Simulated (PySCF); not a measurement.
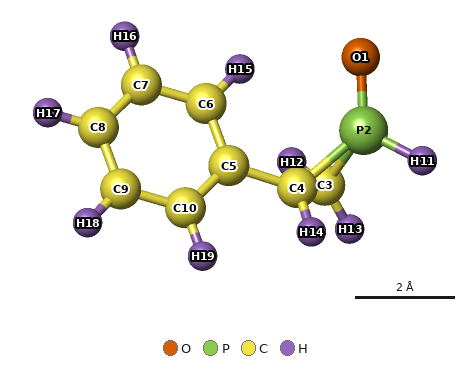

The structure as given in the input (ball-and-stick view, seen at a tilt; atoms are numbered from 1 in the order of the input). Bond lengths as drawn: C–C 1.39 to 1.56 Å, C–H 1.09 to 1.10 Å, C–P 1.79 to 1.81 Å, H–P 1.42 Å and O–P 1.49 Å.

## NMR shielding calculation of C$_{8}$H$_{9}$OP

- system: C$_{8}$H$_{9}$OP
- method: GIAO PBE0/pcSseg-1 NMR shielding, non-relativistic, IEF-PCM acetonitrile (PySCF 2.14.0)

The geometry comes from this level: PBE0-D3(BJ)/def2-SVP. It belongs to a series of runs on one base structure; here: solvent acetonitrile. Figures and captions count atoms from 1; the log counts them from 0 in places.

### Input file
```
{"job": {"kind": "nmr", "xc": "PBE0", "basis": "pcSseg-1", "solvent": "acetonitrile", "pop": true}, "charge": 0, "multiplicity": 1}
O      2.880131     1.818524    -0.165812
P      3.181126     0.464508     0.388890
C      2.887410    -1.108484    -0.402371
C      2.005955    -0.827901     0.858163
C      0.534034    -0.664977     0.706189
C     -0.019138     0.259718    -0.192591
C     -1.400027     0.371698    -0.328010
C     -2.252664    -0.428779     0.431656
C     -1.712655    -1.340747     1.336213
C     -0.330724    -1.456230     1.471753
H      4.312384     0.326721     1.230582
H      2.341101    -1.060214    -1.351341
H      3.612825    -1.927522    -0.351787
H      2.291727    -1.414536     1.739159
H      0.638851     0.920485    -0.762895
H     -1.813432     1.101539    -1.028295
H     -3.335877    -0.336513     0.323660
H     -2.370590    -1.969116     1.941380
H      0.086508    -2.175981     2.181251
```

The first line tells a small driver script what to run in PySCF; the rest is the geometry in Å.

Hardware: 1 CPU thread, shared host.

Launched with:
```bash
OMP_NUM_THREADS=1 python <driver script> task.json out
```

### Log
```
coarse grid: 16984 points
cycle   1  E = -725.9648771896  dE =  1.855e+00  |g| = 8.841e-01  |ddm| = 4.389e+00
cycle   2  E = -725.5474686367  dE =  4.174e-01  |g| = 1.678e+00  |ddm| = 2.717e+00
cycle   3  E = -726.1106159068  dE = -5.631e-01  |g| = 2.026e-01  |ddm| = 2.118e+00
cycle   4  E = -726.1196601196  dE = -9.044e-03  |g| = 6.569e-02  |ddm| = 2.618e-01
cycle   5  E = -726.1206976208  dE = -1.038e-03  |g| = 1.775e-02  |ddm| = 7.302e-02
cycle   6  E = -726.1207746056  dE = -7.698e-05  |g| = 4.678e-03  |ddm| = 1.997e-02
cycle   7  E = -726.1207796386  dE = -5.033e-06  |g| = 1.726e-03  |ddm| = 5.465e-03
final grid: 161152 points
cycle   8  E = -726.1919943413  dE = -2.985e-05  |g| = 1.098e-02  |ddm| = 5.394e-02
cycle   9  E = -726.1919586007  dE =  3.574e-05  |g| = 1.730e-02  |ddm| = 2.741e-02
cycle  10  E = -726.1920215426  dE = -6.294e-05  |g| = 2.620e-03  |ddm| = 1.724e-02
cycle  11  E = -726.1920229437  dE = -1.401e-06  |g| = 2.094e-04  |ddm| = 2.411e-03
cycle  12  E = -726.1920229492  dE = -5.534e-09  |g| = 1.451e-04  |ddm| = 3.073e-04
cycle  13  E = -726.1920229547  dE = -5.447e-09  |g| = 2.915e-05  |ddm| = 1.674e-04
cycle  14  E = -726.1920229549  dE = -1.990e-10  |g| = 1.208e-05  |ddm| = 3.839e-05
```

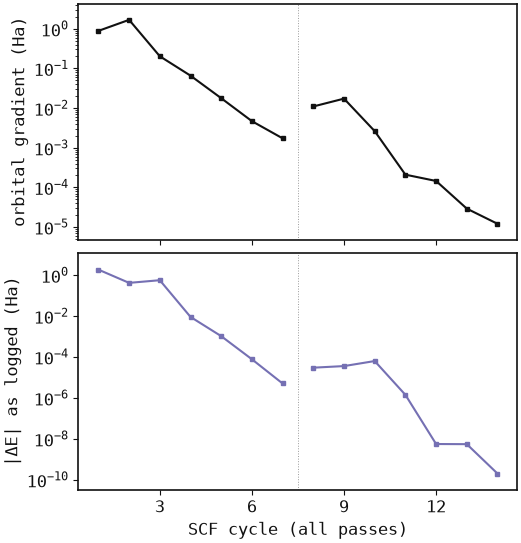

Convergence of the self-consistent field: orbital gradient and size of the energy change against the SCF cycle. The dotted line marks the change from a coarse to the final integration grid. The first 7 cycles use a coarse grid, the final grid takes over at cycle 8, and the field converges after 14 cycles in all.

```
converged SCF energy = -726.1920229549

GIAO shielding tensors (ppm)
atom      isotropic    diamagn.    paramagn.     s11        s22        s33       span
  0 O      330.882     400.921     -70.039    190.641    303.945    498.061    307.420
  1 P      396.867     964.639    -567.772    239.960    272.048    678.592    438.632
  2 C      164.157     261.105     -96.948    138.369    160.842    193.258     54.889
  3 C      157.570     254.999     -97.428    127.185    148.819    196.707     69.521
  4 C       38.054     257.409    -219.355    -59.458      5.298    168.322    227.780
  5 C       52.501     255.791    -203.291    -51.208     34.605    174.105    225.314
  6 C       49.694     253.542    -203.848    -62.184     34.553    176.712    238.895
  7 C       52.341     254.570    -202.229    -57.310     36.471    177.863    235.173
  8 C       49.942     254.726    -204.785    -60.758     34.865    175.719    236.477
  9 C       48.952     250.872    -201.920    -58.813     44.248    161.419    220.232
 10 H       23.775      25.344      -1.569     18.080     21.750     31.493     13.413
 11 H       29.596      31.905      -2.309     25.036     29.400     34.352      9.316
 12 H       29.328      28.373       0.955     23.872     25.755     38.357     14.485
 13 H       28.908      32.295      -3.387     21.948     27.954     36.822     14.874
 14 H       23.366      35.012     -11.646     17.630     22.328     30.138     12.508
 15 H       23.587      31.563      -7.975     19.976     23.876     26.909      6.933
 16 H       23.656      30.058      -6.402     20.296     24.654     26.017      5.721
 17 H       23.566      29.424      -5.858     20.118     24.287     26.294      6.176
 18 H       23.575      32.525      -8.950     19.851     22.535     28.339      8.489
```

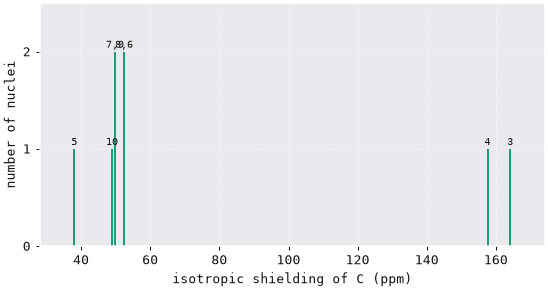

Isotropic shieldings of the carbon nuclei in this fixed geometry, labelled by atom number; shielding grows to the right, so chemical shift grows to the left. The least shielded is C5 (38.1 ppm), the most shielded C3 (164.2 ppm).

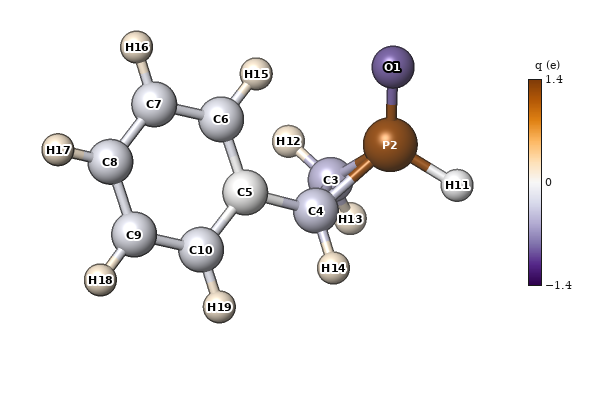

IAO charges, as the colour of each atom (ball-and-stick view, seen at a tilt; atoms are numbered from 1 in the order of the input). By element: O −0.92, P +1.32, C −0.53 to 0.00 and H −0.02 to +0.18 e.

### Results in brief

```csv
quantity,value
outcome,converged
total energy,−726.192023 hartree
HOMO,−6.87 eV
LUMO,−0.49 eV
dipole moment,5.16 D
"isotropic shielding, O",330.9 ppm
"isotropic shielding, P",396.9 ppm
"isotropic shielding, C",38.1 to 164.2 ppm
"isotropic shielding, H",23.4 to 29.6 ppm
wall time,51 s
peak memory,1.2 GiB
```

Hardware: one thread of Arm Neoverse V2. The machine was shared with other jobs.
